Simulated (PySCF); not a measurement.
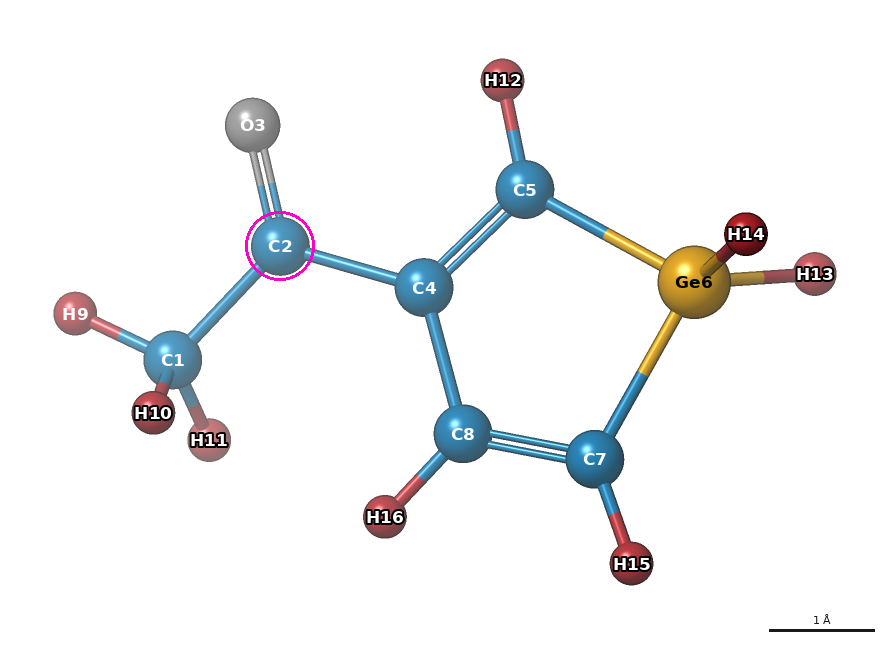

Orthographic view. Distant atoms are faded towards the background colour. Computed geometry: PBE0-D3(BJ)/def2-SVP optimisation. No frequency run is at hand to confirm it as a minimum.

**Which atoms are bonded to the circled atom?**

The circled atom is C2; it is bonded to C1, O3, C4.

**Of C1 and H10, which is nearer the viewer?**

H10; the bond to C1 points away from the viewer, so it looks shorter than its 1.10 Å.

**Which atom is nearest the viewer?**

H14, 2.0 Å in front of the mean position.

**What is the shortest path along bonds from the circled atom to H12?**

C2–C4–C5–H12, 3 bonds; through space the two are 2.68 Å apart.

The PBE0-D3(BJ)/def2-SVP geometry optimisation behind this (16 atoms in its input) needed 2.3 min on one thread of Arm Neoverse V2, with a peak memory of 0.73 GiB. The host was shared with other jobs, which can slow a run.
